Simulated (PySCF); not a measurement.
**Geometry relaxation of CuPH3Cl**

CuPH3Cl (Cu(PH3)Cl), computed with SVWN5/6-31G, RKS (PySCF 2.14.0).

The atoms were displaced at random from an optimised geometry. Figures and captions count atoms from 1; the log counts them from 0 in places.

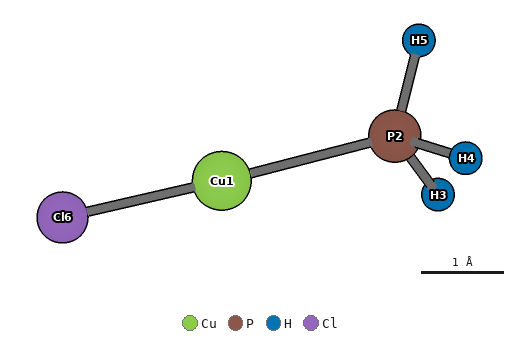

The input geometry (ball-and-stick view, seen at a tilt; atoms are numbered from 1 in the order of the input). Sticks mark near contacts.

## Input file (job.py)
```python
from pyscf import gto, dft
from pyscf.geomopt.geometric_solver import kernel as optimise

mol = gto.M(
    atom='geometry.xyz',
    basis='6-31g',
    spin=0,
    verbose=3,
    max_memory=1860,
    charge=0,
)

mf = dft.RKS(mol, xc='svwn')
mf = mf.density_fit(auxbasis='def2-universal-jkfit')
mf.max_cycle = 100
converged, mol_eq = optimise(mf, maxsteps=100)
print('converged:', converged)
print(mol_eq.tostring())

mf.reset(mol_eq)
mol = mol_eq
mf.kernel()
if not mf.converged:
    mf = mf.newton().run(mf.mo_coeff, mf.mo_occ)
energy = mf.e_tot
print('E = %.10f Eh' % energy)
```

## File geometry.xyz
```
6

Cu     0.000719     0.054387    -1.461179
P      0.036754    -0.007997     0.840257
H     -1.219488    -0.218916     1.498893
H      0.324516     1.038852     1.378159
H      0.742399    -0.853592     1.466768
Cl    -0.033806     0.025944    -3.546836
```

Launch command:
```bash
OMP_NUM_THREADS=1 python job.py
```

## Output
```
#|     Arguments passed to driver run_optimizer():      |#
customengine              <pyscf.geomopt.geometric_solver.PySCFEngine object>
maxiter                   100
----------------------------------------------------------
Custom engine selected.
Bonds will be generated from interatomic distances less than 1.20 times sum of covalent radii
18 internal coordinates being used (instead of 18 Cartesians)
Internal coordinate system (atoms numbered from 1):
Distance 1-2
Distance 1-6
Distance 2-3
Distance 2-4
Distance 2-5
Angle 1-2-3
Angle 1-2-4
Angle 1-2-5
Angle 3-2-4
Angle 3-2-5
Angle 4-2-5
LinearAngleX 2-1-6
LinearAngleY 2-1-6
Translation-X 1-6
Translation-Y 1-6
Translation-Z 1-6
Rotation-A 1-6
Rotation-B 1-6
Rotation-C 1-6
<class 'geometric.internal.Distance'> : 5
<class 'geometric.internal.Angle'> : 6
<class 'geometric.internal.LinearAngle'> : 2
<class 'geometric.internal.TranslationX'> : 1
<class 'geometric.internal.TranslationY'> : 1
<class 'geometric.internal.TranslationZ'> : 1
<class 'geometric.internal.RotationA'> : 1
<class 'geometric.internal.RotationB'> : 1
<class 'geometric.internal.RotationC'> : 1
> ===== Optimization Info: ====
> Job type: Energy minimization
> Maximum number of optimization cycles: 100
> Initial / maximum trust radius (Angstrom): 0.100 / 0.300
> Convergence Criteria:
> Will converge when all 5 criteria are reached:
>  |Delta-E| < 1.00e-06
>  RMS-Grad  < 3.00e-04
>  Max-Grad  < 4.50e-04
>  RMS-Disp  < 1.20e-03
>  Max-Disp  < 1.80e-03
> === End Optimization Info ===

Geometry optimization cycle 1
Cartesian coordinates (Angstrom)
 Atom        New coordinates             dX        dY        dZ
  Cu   0.000719   0.054387  -1.461179    0.000000  0.000000  0.000000
   P   0.036754  -0.007997   0.840257    0.000000  0.000000  0.000000
   H  -1.219488  -0.218916   1.498893    0.000000  0.000000  0.000000
   H   0.324516   1.038852   1.378159    0.000000  0.000000  0.000000
   H   0.742399  -0.853592   1.466768    0.000000  0.000000 -0.000000
  Cl  -0.033806   0.025944  -3.546836    0.000000  0.000000  0.000000

WARN: Mole.unit (angstrom) is changed to Bohr

converged SCF energy = -2437.94626370301
--------------- DFRKS_Scanner gradients ---------------
         x                y                z
0 Cu    -0.0004557704     0.0048761639    -0.0256129973
1 P     0.0945100218     0.0603495180     0.1488530780
2 H     0.0064682414     0.0029241483     0.0001379775
3 H    -0.0409396758    -0.1367228612    -0.0704431488
4 H    -0.0594172762     0.0695940740    -0.0482175586
5 Cl    -0.0001655208    -0.0010200959    -0.0047237360
----------------------------------------------
cycle 1: E = -2437.9462637  dE = -2437.95  norm(grad) = 0.267424
Step    0 : Gradient = 1.092e-01/1.864e-01 (rms/max) Energy = -2437.9462637030
Hessian Eigenvalues: 5.00000e-02 5.00000e-02 5.00000e-02 ... 2.63380e-01 3.32339e-01 4.00657e-01

Geometry optimization cycle 2
Cartesian coordinates (Angstrom)
 Atom        New coordinates             dX        dY        dZ
  Cu  -0.017230   0.037431  -1.425190   -0.017949 -0.016956  0.035989
   P   0.005530  -0.002504   0.790556   -0.031224  0.005493 -0.049701
   H  -1.269058  -0.246330   1.431174   -0.049570 -0.027414 -0.067719
   H   0.367927   1.194327   1.425262    0.043411  0.155475  0.047103
   H   0.801899  -0.961464   1.457365    0.059500 -0.107872 -0.009403
  Cl  -0.037974   0.017185  -3.502882   -0.004168 -0.008759  0.043954
converged SCF energy = -2437.99397211395
--------------- DFRKS_Scanner gradients ---------------
         x                y                z
0 Cu    -0.0012024890     0.0024628966    -0.0197792197
1 P     0.0149612973     0.0044827869     0.0397078563
2 H    -0.0001475726     0.0001845988    -0.0012487879
3 H    -0.0058851735    -0.0138989442    -0.0107619288
4 H    -0.0078747533     0.0072898408    -0.0066023149
5 Cl     0.0001491828    -0.0005204076    -0.0013207961
----------------------------------------------
cycle 2: E = -2437.99397211  dE = -0.0477084  norm(grad) = 0.0522055
Step    1 : Displace = 9.895e-02/1.681e-01 (rms/max) Trust = 1.000e-01 (=) Grad = 2.131e-02/4.267e-02 (rms/max) E (change) = -2437.9939721140 (-4.771e-02) Quality = 0.939
Hessian Eigenvalues: 5.00000e-02 5.00000e-02 5.00000e-02 ... 2.63323e-01 3.36195e-01 4.03926e-01

Geometry optimization cycle 3
Cartesian coordinates (Angstrom)
 Atom        New coordinates             dX        dY        dZ
  Cu  -0.020610   0.028272  -1.379018   -0.003380 -0.009159  0.046172
   P  -0.013174   0.004203   0.748583   -0.018704  0.006708 -0.041973
   H  -1.276483  -0.249573   1.410305   -0.007425 -0.003244 -0.020869
   H   0.382279   1.202716   1.426931    0.014353  0.008389  0.001668
   H   0.812533  -0.960642   1.423529    0.010634  0.000822 -0.033836
  Cl  -0.033489   0.013615  -3.453682    0.004485 -0.003570  0.049201
converged SCF energy = -2437.9976743727
--------------- DFRKS_Scanner gradients ---------------
         x                y                z
0 Cu    -0.0005074773     0.0009268915    -0.0062498161
1 P     0.0045981752     0.0016340983     0.0135722875
2 H    -0.0003609046    -0.0000713883    -0.0013907988
3 H    -0.0017075934    -0.0042162756    -0.0043110114
4 H    -0.0020849000     0.0019678613    -0.0025094191
5 Cl     0.0000633477    -0.0002408640     0.0008863059
----------------------------------------------
cycle 3: E = -2437.99767437  dE = -0.00370226  norm(grad) = 0.0174616
Step    2 : Displace = 3.846e-02/4.954e-02 (rms/max) Trust = 1.414e-01 (+) Grad = 7.129e-03/1.442e-02 (rms/max) E (change) = -2437.9976743727 (-3.702e-03) Quality = 1.320
Hessian Eigenvalues: 5.00000e-02 5.00000e-02 5.00000e-02 ... 2.64308e-01 3.31554e-01 3.89641e-01

Geometry optimization cycle 4
Cartesian coordinates (Angstrom)
 Atom        New coordinates             dX        dY        dZ
  Cu  -0.021745   0.022739  -1.366372   -0.001136 -0.005533  0.012646
   P  -0.022331   0.007329   0.727204   -0.009156  0.003125 -0.021378
   H  -1.274049  -0.249378   1.412090    0.002434  0.000195  0.001786
   H   0.385589   1.202370   1.434515    0.003310 -0.000347  0.007585
   H   0.813497  -0.957337   1.412781    0.000963  0.003305 -0.010748
  Cl  -0.029965   0.012837  -3.443332    0.003524 -0.000777  0.010350
converged SCF energy = -2437.99803367704
--------------- DFRKS_Scanner gradients ---------------
         x                y                z
0 Cu    -0.0000631763     0.0001381350     0.0017455964
1 P     0.0004395825     0.0005105539    -0.0005682187
2 H    -0.0001389297    -0.0000779163    -0.0005509566
3 H    -0.0001250076    -0.0006685046    -0.0008116843
4 H    -0.0000995710     0.0001869013    -0.0005032665
5 Cl    -0.0000125153    -0.0000891110     0.0006887452
----------------------------------------------
cycle 4: E = -2437.99803368  dE = -0.000359304  norm(grad) = 0.00246532
Step    3 : Displace = 1.334e-02/2.351e-02 (rms/max) Trust = 2.000e-01 (+) Grad = 1.006e-03/1.752e-03 (rms/max) E (change) = -2437.9980336770 (-3.593e-04) Quality = 0.924
Hessian Eigenvalues: 5.00000e-02 5.00000e-02 5.00000e-02 ... 2.63677e-01 3.26606e-01 3.79282e-01

Geometry optimization cycle 5
Cartesian coordinates (Angstrom)
 Atom        New coordinates             dX        dY        dZ
  Cu  -0.021846   0.021526  -1.372920   -0.000101 -0.001213 -0.006549
   P  -0.022950   0.006791   0.727888   -0.000619 -0.000537  0.000684
   H  -1.272262  -0.248635   1.418253    0.001787  0.000744  0.006163
   H   0.384572   1.201639   1.438123   -0.001017 -0.000731  0.003608
   H   0.812644  -0.956663   1.416703   -0.000853  0.000674  0.003922
  Cl  -0.029186   0.013896  -3.451168    0.000779  0.001059 -0.007836
converged SCF energy = -2437.99806351359
--------------- DFRKS_Scanner gradients ---------------
         x                y                z
0 Cu     0.0000014834     0.0001198221     0.0002402216
1 P     0.0002779255     0.0003200758     0.0002856471
2 H    -0.0000556616    -0.0000305796    -0.0001655222
3 H    -0.0001142725    -0.0004667973    -0.0003417327
4 H    -0.0000864617     0.0001349589    -0.0001831486
5 Cl    -0.0000226793    -0.0000773733     0.0001644439
----------------------------------------------
cycle 5: E = -2437.99806351  dE = -2.98365e-05  norm(grad) = 0.000897383
Step    4 : Displace = 5.500e-03/7.936e-03 (rms/max) Trust = 2.828e-01 (+) Grad = 3.664e-04/5.897e-04 (rms/max) E (change) = -2437.9980635136 (-2.984e-05) Quality = 1.223
Hessian Eigenvalues: 4.99998e-02 5.00000e-02 5.00000e-02 ... 2.62160e-01 3.21992e-01 3.70245e-01

Geometry optimization cycle 6
Cartesian coordinates (Angstrom)
 Atom        New coordinates             dX        dY        dZ
  Cu  -0.022248   0.019970  -1.374750   -0.000401 -0.001557 -0.001829
   P  -0.023606   0.006134   0.727414   -0.000657 -0.000657 -0.000474
   H  -1.271403  -0.248178   1.421162    0.000859  0.000457  0.002909
   H   0.384176   1.202000   1.438431   -0.000397  0.000362  0.000307
   H   0.812443  -0.956556   1.418157   -0.000201  0.000107  0.001455
  Cl  -0.028419   0.015175  -3.453523    0.000766  0.001278 -0.002356
converged SCF energy = -2437.99806641222
--------------- DFRKS_Scanner gradients ---------------
         x                y                z
0 Cu     0.0000402308     0.0000900086     0.0000129450
1 P     0.0000338910     0.0001098167     0.0000196357
2 H    -0.0000041447    -0.0000040617     0.0000025699
3 H    -0.0000404962    -0.0001458877    -0.0000170419
4 H    -0.0000030696     0.0000124682     0.0000027352
5 Cl    -0.0000261548    -0.0000623138    -0.0000209532
----------------------------------------------
cycle 6: E = -2437.99806641  dE = -2.89863e-06  norm(grad) = 0.000227846
Step    5 : Displace = 2.111e-03/3.059e-03 (rms/max) Trust = 3.000e-01 (+) Grad = 9.302e-05/1.524e-04 (rms/max) E (change) = -2437.9980664122 (-2.899e-06) Quality = 1.151
Hessian Eigenvalues: 4.99974e-02 5.00000e-02 5.00000e-02 ... 2.71256e-01 3.23488e-01 3.61588e-01

Geometry optimization cycle 7
Cartesian coordinates (Angstrom)
 Atom        New coordinates             dX        dY        dZ
  Cu  -0.022682   0.018801  -1.374921   -0.000435 -0.001169 -0.000171
   P  -0.023855   0.005554   0.727399   -0.000249 -0.000581 -0.000015
   H  -1.271285  -0.247996   1.422086    0.000118  0.000181  0.000923
   H   0.384166   1.202474   1.437290   -0.000010  0.000474 -0.001141
   H   0.812527  -0.956553   1.418779    0.000084  0.000003  0.000621
  Cl  -0.027950   0.016263  -3.453731    0.000469  0.001088 -0.000208
converged SCF energy = -2437.99806690874
--------------- DFRKS_Scanner gradients ---------------
         x                y                z
0 Cu     0.0000430584     0.0000835984    -0.0000173295
1 P    -0.0000243268     0.0000117231    -0.0000356269
2 H     0.0000023672     0.0000010031     0.0000198798
3 H    -0.0000111592    -0.0000239155     0.0000423378
4 H     0.0000138334    -0.0000187953     0.0000238267
5 Cl    -0.0000235698    -0.0000536733    -0.0000331976
----------------------------------------------
cycle 7: E = -2437.99806691  dE = -4.96524e-07  norm(grad) = 0.000140296
```

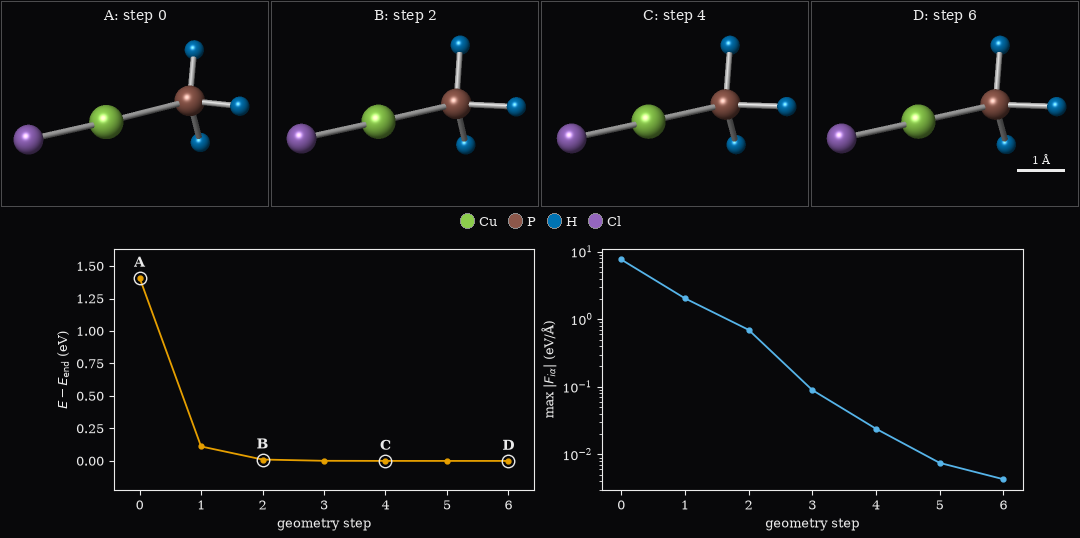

Frames of the relaxation (ball-and-stick view, seen at a tilt) above the curves, on which the letters mark them (steps are counted from 0).

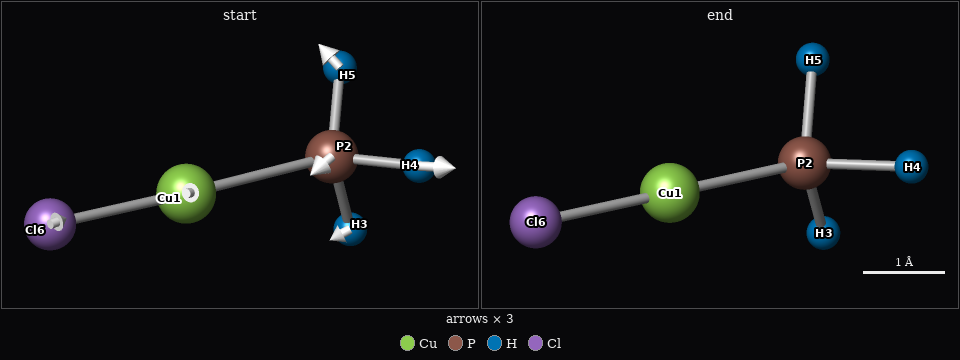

Before (left) and after (right) the relaxation, at one scale (ball-and-stick view, seen at a tilt). The white arrows give the displacements, magnified 3 times. Over 6 geometry steps the energy falls by 1.410 eV. Largest force component: 7.7 eV/Å at the start, 0.0043 eV/Å at the end. The largest move after the best rigid fit is that of H4, 0.18 Å. Largest moves by element: H 0.18 Å, P 0.13 Å, Cu 0.10 Å, Cl 0.09 Å. Among the contacts that change: P2–H4 1.212 → 1.450 Å, Cu1–P2 2.303 → 2.102 Å, P2–H5 1.267 → 1.450 Å, P2–H3 1.434 → 1.450 Å. Among the angles that change: H4–P2–H5 103.0° → 98.7°, Cu1–P2–H4 115.1° → 119.0°, Cu1–P2–H5 121.4° → 118.7°. (Atoms are counted from 1 in the order of the input.)

```
Step    6 : Displace = 1.019e-03/1.294e-03 (rms/max) Trust = 3.000e-01 (=) Grad = 5.728e-05/9.562e-05 (rms/max) E (change) = -2437.9980669087 (-4.965e-07) Quality = 1.643
Hessian Eigenvalues: 4.99974e-02 5.00000e-02 5.00000e-02 ... 2.71256e-01 3.23488e-01 3.61588e-01
Converged! =D

converged: True
Cu         -0.02268237        0.01880071       -1.37492104
P          -0.02385494        0.00555354        0.72739865
H          -1.27128493       -0.24799646        1.42208572
H           0.38416591        1.20247448        1.43728986
H           0.81252740       -0.95655305        1.41877875
Cl         -0.02795040        0.01626288       -3.45373111
converged SCF energy = -2437.99806690912
E = -2437.9980669091 Eh
```

## Trajectory as extended XYZ (Å, eV, eV/Å), 7 frames, from step=0 to step=6
```
6
Properties=species:S:1:pos:R:3:forces:R:3 step=0 energy=-66339.89743
Cu    0.0007    0.0544   -1.4612    0.0234  -0.2507   1.3171
P     0.0368   -0.0080    0.8403   -4.8599  -3.1033  -7.6543
H    -1.2195   -0.2189    1.4989   -0.3326  -0.1504  -0.0071
H     0.3245    1.0389    1.3782    2.1052   7.0306   3.6223
H     0.7424   -0.8536    1.4668    3.0554  -3.5787   2.4794
Cl   -0.0338    0.0259   -3.5468    0.0085   0.0525   0.2429
6
Properties=species:S:1:pos:R:3:forces:R:3 step=1 energy=-66341.19564
Cu   -0.0172    0.0374   -1.4252    0.0618  -0.1266   1.0171
P     0.0055   -0.0025    0.7906   -0.7693  -0.2305  -2.0419
H    -1.2691   -0.2463    1.4312    0.0076  -0.0095   0.0642
H     0.3679    1.1943    1.4253    0.3026   0.7147   0.5534
H     0.8019   -0.9615    1.4574    0.4049  -0.3749   0.3395
Cl   -0.0380    0.0172   -3.5029   -0.0077   0.0268   0.0679
6
Properties=species:S:1:pos:R:3:forces:R:3 step=2 energy=-66341.29638
Cu   -0.0206    0.0283   -1.3790    0.0261  -0.0477   0.3214
P    -0.0132    0.0042    0.7486   -0.2364  -0.0840  -0.6979
H    -1.2765   -0.2496    1.4103    0.0186   0.0037   0.0715
H     0.3823    1.2027    1.4269    0.0878   0.2168   0.2217
H     0.8125   -0.9606    1.4235    0.1072  -0.1012   0.1290
Cl   -0.0335    0.0136   -3.4537   -0.0033   0.0124  -0.0456
6
Properties=species:S:1:pos:R:3:forces:R:3 step=3 energy=-66341.30616
Cu   -0.0217    0.0227   -1.3664    0.0032  -0.0071  -0.0898
P    -0.0223    0.0073    0.7272   -0.0226  -0.0263   0.0292
H    -1.2740   -0.2494    1.4121    0.0071   0.0040   0.0283
H     0.3856    1.2024    1.4345    0.0064   0.0344   0.0417
H     0.8135   -0.9573    1.4128    0.0051  -0.0096   0.0259
Cl   -0.0300    0.0128   -3.4433    0.0006   0.0046  -0.0354
6
Properties=species:S:1:pos:R:3:forces:R:3 step=4 energy=-66341.30697
Cu   -0.0218    0.0215   -1.3729   -0.0001  -0.0062  -0.0124
P    -0.0230    0.0068    0.7279   -0.0143  -0.0165  -0.0147
H    -1.2723   -0.2486    1.4183    0.0029   0.0016   0.0085
H     0.3846    1.2016    1.4381    0.0059   0.0240   0.0176
H     0.8126   -0.9567    1.4167    0.0044  -0.0069   0.0094
Cl   -0.0292    0.0139   -3.4512    0.0012   0.0040  -0.0085
6
Properties=species:S:1:pos:R:3:forces:R:3 step=5 energy=-66341.30705
Cu   -0.0222    0.0200   -1.3747   -0.0021  -0.0046  -0.0007
P    -0.0236    0.0061    0.7274   -0.0017  -0.0056  -0.0010
H    -1.2714   -0.2482    1.4212    0.0002   0.0002  -0.0001
H     0.3842    1.2020    1.4384    0.0021   0.0075   0.0009
H     0.8124   -0.9566    1.4182    0.0002  -0.0006  -0.0001
Cl   -0.0284    0.0152   -3.4535    0.0013   0.0032   0.0011
6
Properties=species:S:1:pos:R:3:forces:R:3 step=6 energy=-66341.30707
Cu   -0.0227    0.0188   -1.3749   -0.0022  -0.0043   0.0009
P    -0.0239    0.0056    0.7274    0.0013  -0.0006   0.0018
H    -1.2713   -0.2480    1.4221   -0.0001  -0.0001  -0.0010
H     0.3842    1.2025    1.4373    0.0006   0.0012  -0.0022
H     0.8125   -0.9566    1.4188   -0.0007   0.0010  -0.0012
Cl   -0.0279    0.0163   -3.4537    0.0012   0.0028   0.0017
```

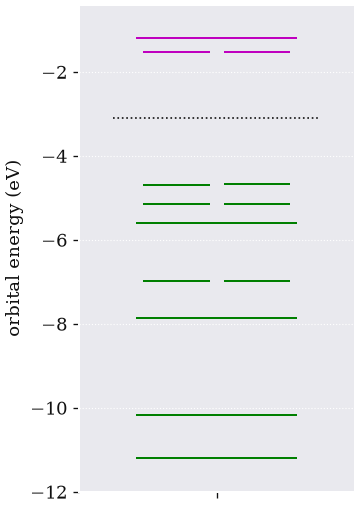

Orbital energies near the frontier; the dotted line parts filled from empty levels, and levels within 0.02 eV of each other stand side by side. Highest filled −4.68 eV, lowest empty −1.54 eV, 3.14 eV apart.

## Results in brief

| quantity | value |
| --- | --- |
| outcome | converged |
| total energy | −2437.998067 hartree |
| basis functions | 59 |
| HOMO | −4.68 eV |
| LUMO | −1.54 eV |
| dipole moment | 6.89 D |
| hardware | 1 thread of AMD EPYC (Zen 3), 189 GiB of memory available, shared host |
| wall time | 2 min |
| peak memory | 0.3 GiB |
